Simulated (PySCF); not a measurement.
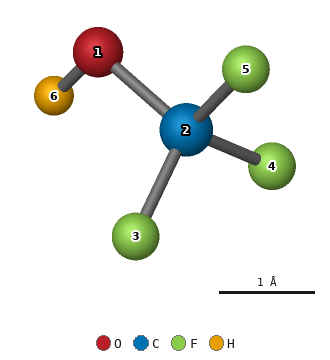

*The input geometry (ball-and-stick view, seen at a tilt; atoms are numbered from 1 in the order of the input).*

Bond lengths as drawn: C–F 1.32 to 1.34 Å, C–O 1.34 Å and H–O 0.96 Å.

**NMR shielding calculation, with input and output: CHF3O**

- system: CHF3O
- method: GIAO KT3/pcSseg-2 NMR shielding, non-relativistic, gas phase (PySCF 2.14.0)

The geometry comes from this level: PBE0-D3(BJ)/def2-TZVP. Figures and captions count atoms from 1; the log counts them from 0 in places.

### Input file
```
{"job": {"kind": "nmr", "xc": "KT3", "basis": "pcSseg-2", "pop": false}, "charge": 0, "multiplicity": 1}
O     -0.411022     1.002423     0.017456
C      0.246542    -0.160275    -0.095860
F      0.491249    -0.722952     1.095776
F     -0.438276    -1.064028    -0.809667
F      1.398316     0.066609    -0.698015
H     -1.253914     0.845735     0.457258
```

The first line tells a small driver script what to run in PySCF; the rest is the geometry in Å.

Machine: 1 CPU thread, shared host.

Launch command:
```bash
OMP_NUM_THREADS=1 python <driver script> task.json out
```

### Log
```
coarse grid: 6056 points
cycle   1  E = -418.4710251664  dE =  9.894e-01  |g| = 1.298e+00  |ddm| = 1.609e+00
cycle   2  E = -417.9371539781  dE =  5.339e-01  |g| = 2.268e+00  |ddm| = 1.421e+00
cycle   3  E = -418.7239783963  dE = -7.868e-01  |g| = 9.575e-02  |ddm| = 9.732e-01
cycle   4  E = -418.7250003729  dE = -1.022e-03  |g| = 6.518e-02  |ddm| = 8.637e-02
cycle   5  E = -418.7256852871  dE = -6.849e-04  |g| = 1.843e-02  |ddm| = 3.553e-02
cycle   6  E = -418.7257344738  dE = -4.919e-05  |g| = 4.292e-03  |ddm| = 9.290e-03
cycle   7  E = -418.7257371775  dE = -2.704e-06  |g| = 7.087e-04  |ddm| = 1.991e-03
final grid: 62600 points
cycle   8  E = -418.7227255844  dE = -3.665e-04  |g| = 3.144e-02  |ddm| = 7.390e-02
cycle   9  E = -418.7224347814  dE =  2.908e-04  |g| = 5.383e-02  |ddm| = 3.058e-02
cycle  10  E = -418.7228567541  dE = -4.220e-04  |g| = 3.529e-03  |ddm| = 2.092e-02
cycle  11  E = -418.7228588739  dE = -2.120e-06  |g| = 1.020e-03  |ddm| = 2.019e-03
cycle  12  E = -418.7228590057  dE = -1.318e-07  |g| = 4.133e-04  |ddm| = 5.251e-04
cycle  13  E = -418.7228590356  dE = -2.994e-08  |g| = 5.659e-05  |ddm| = 2.277e-04
cycle  14  E = -418.7228590360  dE = -3.712e-10  |g| = 2.986e-05  |ddm| = 3.084e-05
```

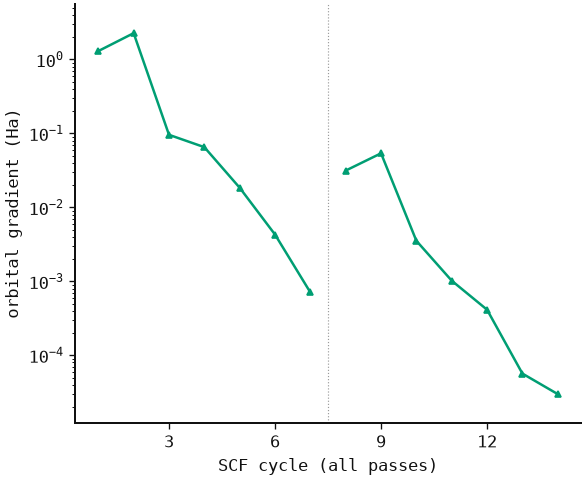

*Convergence of the self-consistent field: orbital gradient against the SCF cycle. The dotted line marks the change from a coarse to the final integration grid.*

The first 7 cycles use a coarse grid, the final grid takes over at cycle 8, and the field converges after 14 cycles in all.

```
converged SCF energy = -418.7228590360

GIAO shielding tensors (ppm)
atom      isotropic    diamagn.    paramagn.     s11        s22        s33       span
  0 O      208.906     384.899    -175.993    171.540    181.929    273.248    101.708
  1 C       49.800     239.180    -189.379     43.049     50.885     55.466     12.417
  2 F      226.661     471.859    -245.198    152.614    178.796    348.574    195.961
  3 F      226.869     471.824    -244.956    152.953    179.256    348.398    195.444
  4 F      248.184     469.258    -221.075    183.123    213.978    347.450    164.327
  5 H       28.402      30.844      -2.442     22.110     24.533     38.563     16.453
```

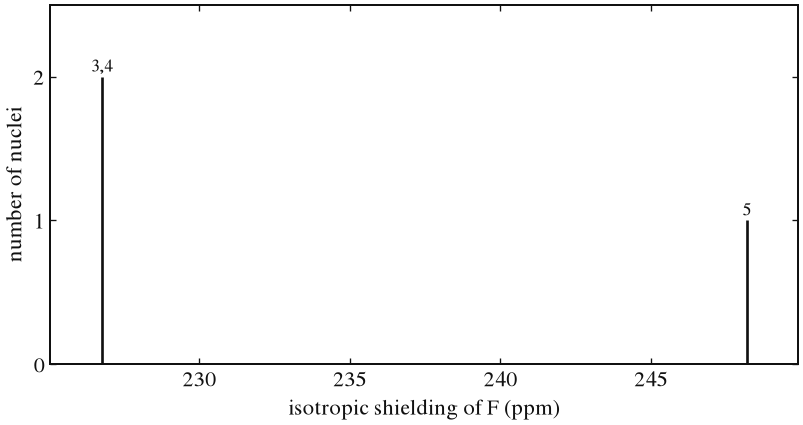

*Isotropic shieldings of the fluorine nuclei in this fixed geometry, labelled by atom number; shielding grows to the right, so chemical shift grows to the left.*

The least shielded is F3 (226.7 ppm), the most shielded F5 (248.2 ppm).

### Results in brief

```tsv
quantity	value
outcome	converged
total energy	−418.722859 hartree
HOMO	−8.88 eV
LUMO	−0.80 eV
dipole moment	1.91 D
isotropic shielding, O	208.9 ppm
isotropic shielding, C	49.8 ppm
isotropic shielding, F	226.7 to 248.2 ppm
isotropic shielding, H	28.4 ppm
wall time	25 s
peak memory	0.57 GiB
```

Hardware: one thread of Arm Neoverse N1. The machine was shared with other jobs.
